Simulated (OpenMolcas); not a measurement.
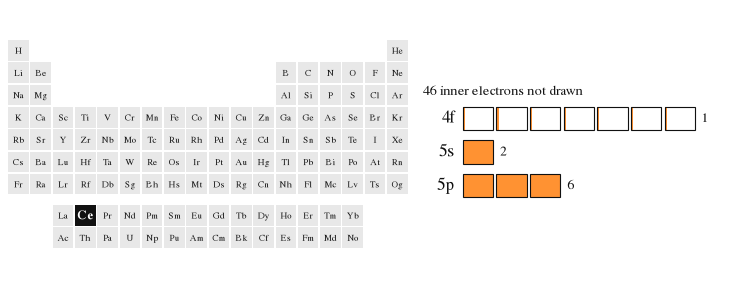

*Left, the place of cerium in the periodic table; right, the outer shells of the leading configuration of the lowest level: a box for each of the 2l + 1 orbitals, shaded by the share of the shell that is filled, with the electron count at the right.*

# Multiconfigurational calculation, with input and output: Ce³⁺ complex

Ce³⁺ with 8 ligands (F; cube, 2.316 Å), embedded in CaF2 by model potentials and point charges, whose field is part of the energies. Computed at this level: state-averaged SS-CASPT2, IPEA shift 0.25, imaginary shift 0.1 hartree, closed shells 5s 5p of the metal and the valence shells of the ligands correlated, active space 1 electron in the shell 4f, basis ANO-RCC-VDZP on the metal and ANO-RCC-VDZP on the ligands, DKH2 scalar Hamiltonian, spin-orbit coupling by RASSI with atomic mean-field integrals (OpenMolcas).

Summary:

- outcome: converged
- energy of the lowest spin-free term: −9653.73880 hartree
- energy of the lowest spin-orbit level: −9653.74446 hartree
- CASPT2 correlation energy: −1.8438 hartree
- largest spread among components of a term: 12.3 cm⁻¹
- lowest reference weight: 0.696
- hardware: 1 thread of Arm Neoverse V2, 24 GiB of memory available, shared host
- wall time: 48 s
- peak memory: 0.6 GiB

Remarks:

Caveats: the geometry is set by hand, with no relaxation.

Input:
```
&GATEWAY
Basis set
Ce.ANO-RCC-VDZP.
Ce1 0.0 0.0 0.0 Angstrom
End of basis
Basis set
F.ANO-RCC-VDZP.
L1 1.337143 1.337143 1.337143 Angstrom
L2 1.337143 1.337143 -1.337143 Angstrom
L3 1.337143 -1.337143 1.337143 Angstrom
L4 1.337143 -1.337143 -1.337143 Angstrom
End of basis
Basis set
Ca.EMB-AIMP.Pascual.0s.0s.ECP.CaF2.
PseudoCharge
* 21 symmetry-unique lattice sites within 7.6 angstrom
End of basis
Basis set
F.EMB-AIMP.Pascual.0s.0s.ECP.CaF2.
PseudoCharge
* 40 symmetry-unique lattice sites within 7.6 angstrom
End of basis
Symmetry
XYZ
AngMom=0.0 0.0 0.0
AMFI
RICD
XField
1348 Angstrom 0
* Evjen-weighted lattice charges
&SEWARD
&RASSCF
FileOrb=start.orb
Symmetry=2
Spin=2
nActEl=1 0 0
Inactive=35 32
Ras2=0 7
CIRoot=7 7 1
SDav=7
CIMx=300
Iter=150 100
PrWF=0.3
OrbListing=Nothing
MaxOrb=0
LevShft=1.0
>>> COPY $Project.JobIph JOB001
&RASSI
NrOfJobIphs=1 7
1 2 3 4 5 6 7
IphNames
JOB001
EJob
SpinOrbit
DIPRint=1.0
SOCoupling=1000.0
Subsets=2
Property=9
'ANGMOM' 1 'ANGMOM' 2 'ANGMOM' 3 'MLTPL  1' 1 'MLTPL  1' 2 'MLTPL  1' 3
'AMFI' 1 'AMFI' 2 'AMFI' 3
SOProperty=3
'ANGMOM' 1 'ANGMOM' 2 'ANGMOM' 3
>>> COPY JOB001 $Project.JobIph
&CASPT2
Multistate=7 1 2 3 4 5 6 7
NoMult
Frozen=18 13
IPEA=0.25
Imaginary=0.1
MaxIter=60
WThr=0.0 0.3 0.05
PrWF=0.5
NoMix
```

The file start.orb holds starting orbitals from an earlier step. A driver script formed the levels outside the program, from RASSI's spin-orbit matrix and the CASPT2 energies (for multi-state variants, the effective Hamiltonian), averaged over the components of each term or state. The log and the time are those of the CASPT2 step.

Command:
```bash
OMP_NUM_THREADS=1 MOLCAS_MEM=2457 MOLCAS_PROJECT=a pymolcas a.inp > a.log  # once for each step of the input, in one work folder
```

The program's output (extracts):
```
--- CASPT2 ---
Orbital specifications:
      -----------------------

      Symmetry species                           1   2
                                                ag  au
      Frozen orbitals                           18  13
      Inactive orbitals                         17  19
      Active orbitals                            0   7
      Secondary orbitals                        57  49
      Deleted orbitals                           0   0
      Number of basis functions                 92  88
Type of calculation                        SS-CASPT2
      Fock operator                              state-specific
      IPEA shift                                 0.25
      Real shift                                 0.00
      Imaginary shift                            0.10
      The input orbitals will be transformed to quasi-canonical
Reference energy:       -9651.8950424544
      E2 (Non-variational):      -1.8425792414
      Shift correction:          -0.0011985578
      E2 (Variational):          -1.8437777992
      Total energy:           -9653.7388202535
      Residual norm:              0.0000001765
      Reference weight:           0.69619
      Contributions to the CASPT2 correlation energy
      Active & Virtual Only:          0.0000000027
      One Inactive Excited:          -0.0323059719
      Two Inactive Excited:          -1.8102732722
Reference energy:       -9651.8950424543
      E2 (Non-variational):      -1.8425239492
      Shift correction:          -0.0011979511
      E2 (Variational):          -1.8437219003
      Total energy:           -9653.7387643545
      Residual norm:              0.0000001712
      Reference weight:           0.69622
      Contributions to the CASPT2 correlation energy
      Active & Virtual Only:          0.0000000019
      One Inactive Excited:          -0.0322146514
      Two Inactive Excited:          -1.8103092997
::    CASPT2 Root  1     Total energy:  -9653.73882025
::    CASPT2 Root  2     Total energy:  -9653.73876435
::    CASPT2 Root  3     Total energy:  -9653.73881648
::    CASPT2 Root  4     Total energy:  -9653.73812599
::    CASPT2 Root  5     Total energy:  -9653.73807258
::    CASPT2 Root  6     Total energy:  -9653.73807493
::    CASPT2 Root  7     Total energy:  -9653.72440112
```

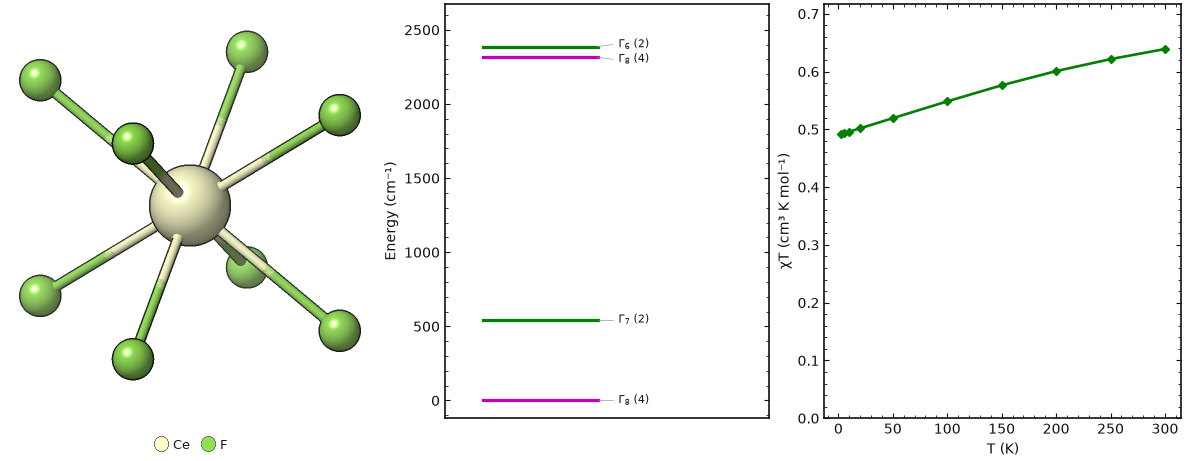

*Ce³⁺ (4f) as a dopant in CaF₂, a cluster with its 8 nearest F⁻ at 2.316 Å (cube) embedded in model potentials and point charges; the geometry was set, not optimised, and its levels and susceptibility. Labels give the representation in O, Td, D4 or D3 as the site allows (double group for half-integer spin) where it could be assigned and, in brackets, the degeneracy; spin-free states, where drawn, share the zero of the spin-orbit levels. Powder susceptibility by Van Vleck's formula.*

The ground level is Γ₈, 4-fold degenerate, 100 % from states of spin multiplicity 2, effective J = 2.50, with |mJ| = 1/2 the largest share (50 %). The next level lies at 544 cm⁻¹ (Γ₇). The lowest J multiplet spreads over 544 cm⁻¹. χT is 0.491 cm³ K mol⁻¹ at 2 K and 0.639 at 300 K, an effective moment of 2.26 μB.
